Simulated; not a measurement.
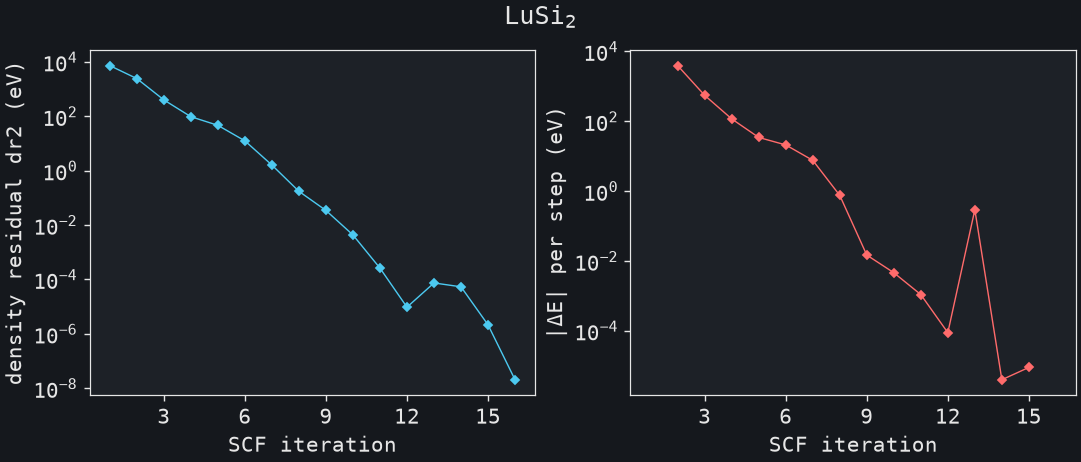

The plot shows the SCF iterations of a calculation: density residual dr2, step-to-step change of the Harris–Foulkes energy. Energy differences below 3 × 10⁻⁶ eV aren't drawn. The starting density is a sum of atomic densities corrected by a trained network.

LuSi2 (slab, 3 atoms in the cell), run with an electronic-structure code.

```
crystal:
  lattice:
    - [3.6457636031, 0.0, 0.0]
    - [-1.8228818016, 3.1573238965, 0.0]
    - [0.0, 0.0, 30.0]
  atoms:
    - { symbol: Lu, position: [0.0, 0.0, 0.5738728985] }
    - { symbol: Si, position: [0.3333333333, 0.6666666667, 0.5123005839] }
    - { symbol: Si, position: [0.6666666667, 0.3333333333, 0.4804931844] }
  periodic: [true, true, false]
basis:
  ecutwfc: "20 eV"
kpoints:
  mp_grid: { grid: [15, 15, 1] }
hamiltonian:
  xc: pbe
  dispersion: d3bj
scf:
  occupations: { method: gaussian, width: 0.1 }
  max_iter: 100
output:
  forces: true
  eigenvalues: true
  stress: true
```

Launched with:
```bash
dft run input.yaml --threads 2 --pin off --max-ram 5632MiB --backend cpu --events-out ev --progress --plain --runs-dir out
```

### How did this run end?

Converged, in 16 iterations. The residual comes down, with one marked jump up, by a factor of about 8, at step 13.

### Read the residual at the first and at the last step drawn.

It starts near 7 × 10³ and ends near 2 × 10⁻⁸ eV.

### Is anything amiss with this input?

The input holds a fault (a cutoff far too low). The SCF closed all the same, which doesn't make the results meaningful for the real system.

Timing: the run behind this (3 atoms in its input) needed 1.1 s (wall time) on 2 threads of Arm Neoverse V2, with a peak memory of 0.26 GiB. The host was shared, and the program was a development build.
